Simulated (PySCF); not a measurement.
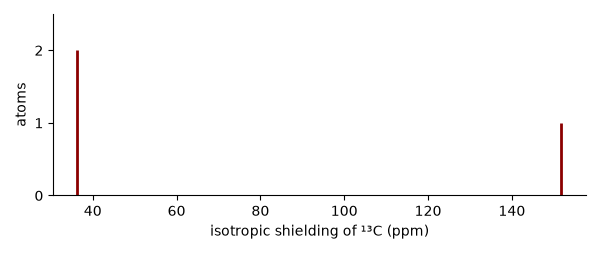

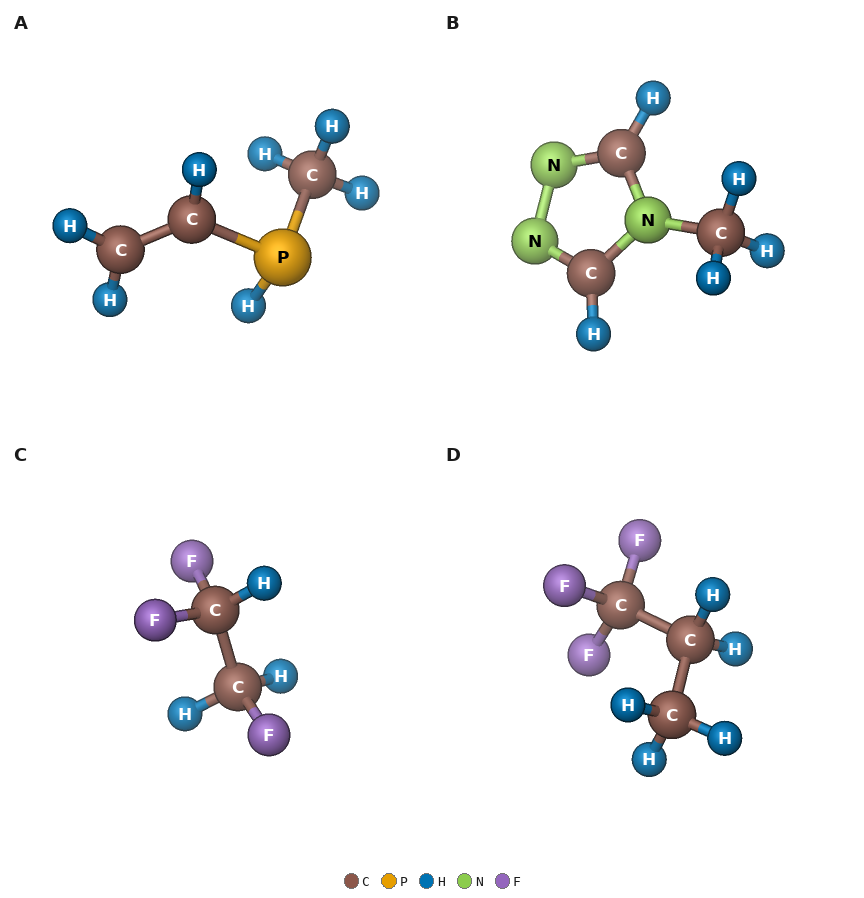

The sticks are computed shieldings of one of the molecules, for one fixed geometry (PBE0-D3(BJ)/def2-SVP) with near-equal lines merged to their mean. Low shielding means a high chemical shift. Method: GIAO B97-2/pcSseg-2 NMR shielding, non-relativistic, gas phase (PySCF 2.14.0).

Which molecule gives this pattern?

Answer. B, `Cn1cnnc1`. Its 3 C atoms give lines at 36.3 (2 atoms), 151.8 ppm.

Cost: 4 timed runs behind this (B97-2/pcSseg-2 NMR shielding; inputs of 8 to 11 atoms) took 14 to 31 s of wall time each, on one thread of Arm Neoverse V1 or Arm Neoverse V2. The hosts were shared with other jobs.
